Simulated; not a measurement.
# Relaxing amorphous Zn₀.₄₇Cd₀.₅₃S with density-functional theory

Amorphous Zn₀.₄₇Cd₀.₅₃S at 4.39 g/cm³. 76 atoms were melted at 2500 K with the Stillinger–Weber potential of Zhou and co-workers (2013) and cooled to 500 K at 5 K/ps, then annealed at 900 K for 20 ps. After that the atoms were relaxed with PBE in the fixed cell. The density was set from the start. The plots compare the cell that the potential left with the relaxed one, as smoothed shares.

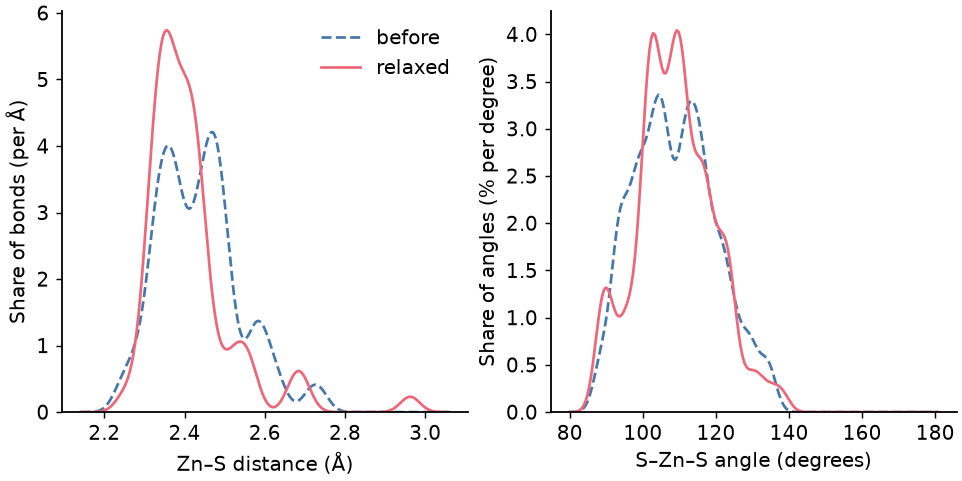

The mean Zn–S bond goes from 2.436 to 2.412 Å. The S–Zn–S angles average 108.9° before and 108.9° after, with standard deviations of 11.0° and 10.5°. The relaxation frees 117 meV per atom; the start was a snapshot at 500 K, so about 65 meV of it is heat, and part of the first spread is thermal motion. One of the 18 Zn atoms ends with another number of S neighbours.

Values given without a source come from calculations.

Run times and hardware (PBE, Zn9Cd10S19, 76 atoms, k-mesh 1×1×1, cutoff 420 eV), all on 4 threads of Arm Neoverse V2, shared host:

| run | wall time |
| --- | --- |
| SCF | 43 s |
| relaxation of atoms | 4.8 min |
